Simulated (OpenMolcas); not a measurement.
# Ce³⁺ complex: multiconfigurational calculation

- system: Ce³⁺ with 6 ligands (O; octahedron, 2.348 Å), embedded in SrO by model potentials and point charges, whose field is part of the energies.
- method: state-averaged CASSCF, active space 1 electron in the shell 4f, basis ANO-RCC-VDZP on the metal and ANO-RCC-VDZP on the ligands, DKH2 scalar Hamiltonian, spin-orbit coupling by RASSI with atomic mean-field integrals (OpenMolcas)

## Output (extracts)
```
--- SEWARD ---
Basis set label: CE.ANO-RCC...7S6P4D2F1G.

      Electronic valence basis set:
      ------------------
      Associated Effective Charge  58.000000 au
      Associated Actual Charge     58.000000 au
      Nuclear Model: Point charge

      Shell  nPrim  nBasis  Cartesian Spherical Contaminant
         s      25       7        X
         p      22       6        X
         d      15       4                 X
         f      11       2                 X
         g       4       1                 X
                  Relativistic Douglas-Kroll-Hess integrals:
                    - DKH order of Hamiltonian: 2
                    - DKH order of Properties : 0
                  Atomic mean-field integrals
--- RASSCF ---
Wave function specifications:
      -----------------------------

      Number of closed shell electrons         114
      Number of electrons in active shells       1
      Max number of holes in RAS1 space          0
      Max nr of electrons in RAS3 space          0
      Number of inactive orbitals               57
      Number of active orbitals                  7
      Number of secondary orbitals             112
      Spin quantum number                      0.5
      State symmetry                             2
Orbital specifications:
      -----------------------

      Symmetry species                           1   2
                                                ag  au
      Frozen orbitals                            0   0
      Inactive orbitals                         30  27
      Active orbitals                            0   7
      RAS1 orbitals                              0   0
      RAS2 orbitals                              0   7
      RAS3 orbitals                              0   0
      Secondary orbitals                        60  52
      Deleted orbitals                           0   0
      Number of basis functions                 90  86
      Number of CSFs                             7
      Number of root(s) required                 7
      Iter CI   SX   CI       RASSCF       Energy    max ROT     max BLB   max BLB  Level Ln srch  Step   QN
          iter iter root      energy       change     param      element    value   shift minimum  type update
 Nr of preliminary CI iterations:   1
      Total energies have been shifted. Add                -9000.00 au
        1   1    9    0  -308.19704187    0.00E+00  -7.56E-02   26  68 2 -5.09E-01*  0.73   0.00    SX    NO
        2   1   10    0  -309.92634067   -1.73E+00* -6.03E-02   30  33 1  2.07E-01*  0.65   0.00    SX    NO
        3   1   10    0  -310.22255126   -2.96E-01* -2.65E-02   30  33 1  8.67E-02*  0.73   0.00    SX    NO
        4   1    9    0  -310.26702849   -4.45E-02*  1.43E-02   30  33 1  4.78E-02*  0.76   0.00    SX    NO
        5   1    9    0  -310.27984275   -1.28E-02*  1.55E-02   30  33 1  2.55E-02*  0.77   2.21    LS   YES
        6   1    9    0  -310.28532949   -5.49E-03* -1.91E-03   12  44 2 -6.93E-03*  0.79   1.12    QN   YES
        7   1    8    0  -310.28581233   -4.83E-04*  9.45E-04   15  49 2 -2.76E-03*  0.78   1.50    LS   YES
        8   1    8    0  -310.28587300   -6.07E-05* -1.20E-03   24  66 2 -2.42E-03*  0.78   1.01    QN   YES
        9   1    7    0  -310.28593160   -5.86E-05*  4.93E-04   30  33 1 -7.86E-04*  0.78   1.39    QN   YES
       10   1    7    0  -310.28594171   -1.01E-05*  1.29E-04   12  31 2  2.75E-04*  0.78   1.19    QN   YES
       11   1    6    0  -310.28594294   -1.23E-06*  5.78E-05   19  62 1  1.26E-04*  0.78   1.45    LS   YES
       12   1    6    0  -310.28594304   -1.03E-07*  8.29E-05   19  62 1  1.15E-04*  0.78   0.93    QN   YES
       13   1    6    0  -310.28594317   -1.25E-07*  4.02E-05   30  33 1 -4.00E-05   0.78   1.48    LS   YES
       14   1    5    0  -310.28594318   -1.58E-08*  1.44E-05   30  33 1 -3.22E-05   0.78   0.97    QN   YES
       15   1    5    0  -310.28594319   -7.51E-09   2.15E-05   30  33 1 -1.64E-05   0.78   2.50    LS   YES
      Convergence after 15 iterations
       16   1    5    0  -310.28594319    3.95E-09   2.15E-05   11  47 1  3.05E-05   0.78   2.50    LS   YES
      Natural orbitals and occupation numbers for root  1
      sym 2:  -0.000000   1.000000   0.000000   0.000000  -0.000000  -0.000000   0.000000
      Natural orbitals and occupation numbers for root  2
      sym 2:  -0.000000  -0.000000   1.000000   0.000000  -0.000000   0.000000   0.000000
      Natural orbitals and occupation numbers for root  3
      sym 2:   1.000000   0.000000   0.000000   0.000000   0.000000   0.000000   0.000000
::    RASSCF root number  1 Total energy:  -9310.29385108
::    RASSCF root number  2 Total energy:  -9310.28849684
::    RASSCF root number  3 Total energy:  -9310.28849684
::    RASSCF root number  4 Total energy:  -9310.28849684
::    RASSCF root number  5 Total energy:  -9310.28075359
::    RASSCF root number  6 Total energy:  -9310.28075359
::    RASSCF root number  7 Total energy:  -9310.28075359
--- RASSI ---
SPIN-FREE ENERGIES:
  (Shifted by EMIN (a.u.) =      -9310.2938510709)

 SF State       Relative EMIN(au)   Rel lowest level(eV)    D:o, cm**(-1)

     1             0.0000000000        0.0000000000              0.0000
     2             0.0053542372        0.1456962178           1175.1192
     3             0.0053542372        0.1456962178           1175.1192
     4             0.0053542372        0.1456962178           1175.1192
     5             0.0130974886        0.3564008201           2874.5665
     6             0.0130974886        0.3564008201           2874.5665
     7             0.0130974886        0.3564008201           2874.5665
     Dipole printing threshold changed to   1.00000000E+00
Eigenvalues of complex Hamiltonian:
   -----------------------------------
  (Shifted by EMIN (a.u.) =      -9310.2938510709)

 SO State       Relative EMIN(au)   Rel lowest level(eV)    D:o, cm**(-1)

     1            -0.0036149677        0.0000000000              0.0000
     2            -0.0036149677        0.0000000000              0.0000
     3             0.0028837242        0.1768384148           1426.2980
     4             0.0028837242        0.1768384148           1426.2980
     5             0.0028837244        0.1768384188           1426.2980
     6             0.0028837244        0.1768384188           1426.2980
     7             0.0074608772        0.3013890939           2430.8670
     8             0.0074608772        0.3013890939           2430.8670
     9             0.0141487664        0.4833758276           3898.6890
    10             0.0141487664        0.4833758276           3898.6890
    11             0.0141487665        0.4833758305           3898.6890
    12             0.0141487665        0.4833758305           3898.6890
    13             0.0174442865        0.5730514985           4621.9720
    14             0.0174442865        0.5730514985           4621.9720
Weights of the five most important spin-orbit-free states for each spin-orbit state.

 SO State  Total energy (au)           Spin-free states, spin, and weights
 -------------------------------------------------------------------------------------------------------
    1        -0.003615       1 0.5  0.6736    2 0.5  0.1088    4 0.5  0.1088    3 0.5  0.1088    6 0.5  0.0000
    2        -0.003615       1 0.5  0.6736    2 0.5  0.1088    4 0.5  0.1088    3 0.5  0.1088    6 0.5  0.0000
    3         0.002884       3 0.5  0.3620    4 0.5  0.2965    5 0.5  0.1697    6 0.5  0.1101    2 0.5  0.0552
    4         0.002884       3 0.5  0.3620    4 0.5  0.2965    5 0.5  0.1697    6 0.5  0.1101    2 0.5  0.0552
    5         0.002884       2 0.5  0.4206    7 0.5  0.1844    4 0.5  0.1793    3 0.5  0.1138    6 0.5  0.0807
    6         0.002884       2 0.5  0.4206    7 0.5  0.1844    4 0.5  0.1793    3 0.5  0.1138    6 0.5  0.0807
    7         0.007461       1 0.5  0.3264    3 0.5  0.2245    4 0.5  0.2245    2 0.5  0.2245    6 0.5  0.0000
    8         0.007461       1 0.5  0.3264    3 0.5  0.2245    4 0.5  0.2245    2 0.5  0.2245    6 0.5  0.0000
    9         0.014149       7 0.5  0.4534    6 0.5  0.2175    2 0.5  0.1725    4 0.5  0.0685    3 0.5  0.0452
   10         0.014149       7 0.5  0.4534    6 0.5  0.2175    2 0.5  0.1725    4 0.5  0.0685    3 0.5  0.0452
   11         0.014149       5 0.5  0.4329    6 0.5  0.2583    3 0.5  0.1456    4 0.5  0.1223    7 0.5  0.0225
   12         0.014149       5 0.5  0.4329    6 0.5  0.2583    3 0.5  0.1456    4 0.5  0.1223    7 0.5  0.0225
```

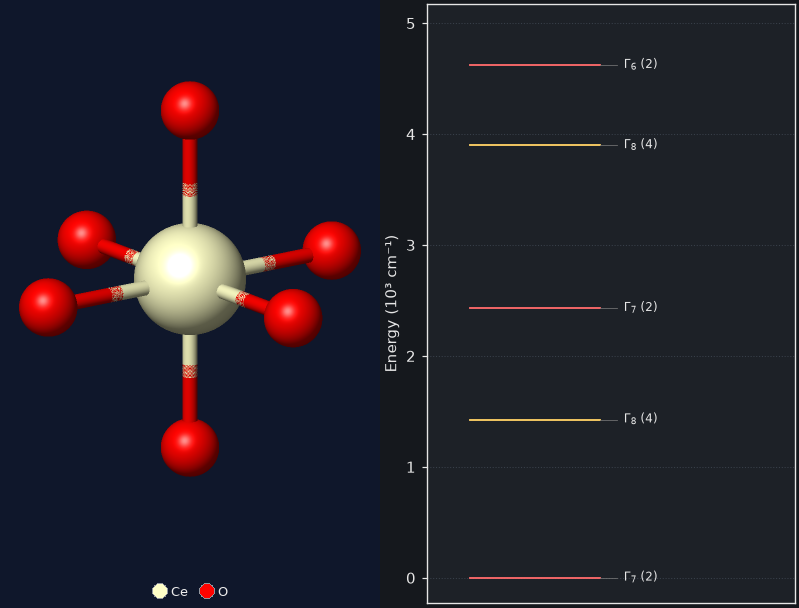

Ce³⁺ (4f) as a dopant in SrO, a cluster with its 6 nearest O²⁻ at 2.348 Å (octahedron) embedded in model potentials and point charges; the geometry was set, not optimised, and its levels. Labels give the representation in O, Td, D4 or D3 as the site allows (double group for half-integer spin) where it could be assigned and, in brackets, the degeneracy; spin-free states, where drawn, share the zero of the spin-orbit levels. The ground level is Γ₇, a Kramers doublet, 100 % from states of spin multiplicity 2, effective J = 2.59, with |mJ| = 3/2 the largest share (80 %). Its principal g values are 0.81, 0.81 and 0.81, isotropic. The next level lies at 1,430 cm⁻¹ (Γ₈). The lowest J multiplet spreads over 1,430 cm⁻¹. The active orbitals hold 98 to 100 % metal character (Löwdin), and the Mulliken charge of the metal is +2.34.

## Input file
```
&GATEWAY
Basis set
Ce.ANO-RCC-VDZP.
Ce1 0.0 0.0 0.0 Angstrom
End of basis
Basis set
O.ANO-RCC-VDZP.
L1 2.348000 0.000000 0.000000 Angstrom
L2 0.000000 2.348000 0.000000 Angstrom
L3 0.000000 0.000000 2.348000 Angstrom
End of basis
Basis set
Sr.EMB-AIMP.Pascual.16s10p.1s1p.ECP.SrO.
PseudoCharge
* 3 symmetry-unique lattice sites within 7.6 angstrom
End of basis
Basis set
Sr.EMB-AIMP.Pascual.0s.0s.ECP.SrO.
PseudoCharge
* 24 symmetry-unique lattice sites within 7.6 angstrom
End of basis
Basis set
O.EMB-AIMP.Pascual.0s.0s.ECP.SrO.
PseudoCharge
* 16 symmetry-unique lattice sites within 7.6 angstrom
End of basis
Symmetry
XYZ
AngMom=0.0 0.0 0.0
AMFI
RICD
XField
1052 Angstrom 0
* Evjen-weighted lattice charges
&SEWARD
&RASSCF
FileOrb=start.orb
Symmetry=2
Spin=2
nActEl=1 0 0
Inactive=30 27
Ras2=0 7
CIRoot=7 7 1
SDav=7
CIMx=300
Iter=150 100
PrWF=0.3
OrbListing=Nothing
MaxOrb=1
LevShft=1.0
>>> COPY $Project.JobIph JOB001
&RASSI
NrOfJobIphs=1 7
1 2 3 4 5 6 7
IphNames
JOB001
EJob
SpinOrbit
DIPRint=1.0
SOCoupling=1000.0
Subsets=2
Property=9
'ANGMOM' 1 'ANGMOM' 2 'ANGMOM' 3 'MLTPL  1' 1 'MLTPL  1' 2 'MLTPL  1' 3
'AMFI' 1 'AMFI' 2 'AMFI' 3
SOProperty=3
'ANGMOM' 1 'ANGMOM' 2 'ANGMOM' 3
```

The file start.orb holds starting orbitals from an earlier step. A driver script formed the levels outside the program, from RASSI's spin-orbit matrix and the active-space energies, averaged over the components of each term or state.

Command:
```bash
OMP_NUM_THREADS=1 MOLCAS_MEM=2457 MOLCAS_PROJECT=a pymolcas a.inp > a.log  # once for each step of the input, in one work folder
```

## Key numbers

- outcome: converged
- energy of the lowest spin-free term: −9310.29385 hartree
- energy of the lowest spin-orbit level: −9310.29747 hartree
- largest spread among components of a term: 0.0 cm⁻¹
- hardware: 1 thread of Intel Xeon (Sapphire Rapids), 64 GiB of memory available, shared host
- wall time: 15 s
- peak memory: 0.6 GiB

## Remarks

Limits: the geometry is set by hand, with no relaxation.
